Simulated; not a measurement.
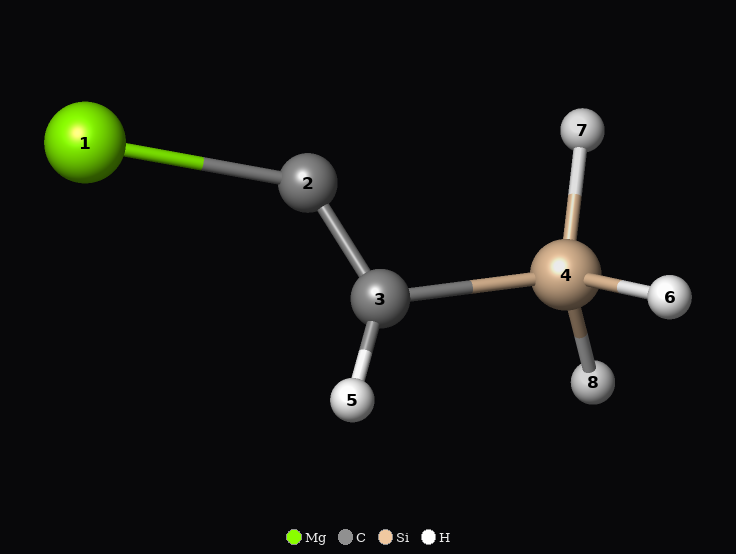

Atoms carry their numbers in the input. The computed structure is the end point of a PBE0-D4/def2-TZVP optimisation. No frequency run is at hand to confirm it as a minimum.

Give the bond lengths.

```csv
bond,length (Å)
Mg1–C2,2.207
C2–C3,1.301
C3–Si4,1.885
C3–H5,1.089
Si4–H6,1.488
Si4–H7,1.480
Si4–H8,1.488
```

The PBE0-D4/def2-TZVP run behind this (8 atoms in its input) took 33 s of wall time on 2 threads of Arm Neoverse V1. The host was shared, and the program was a development build.
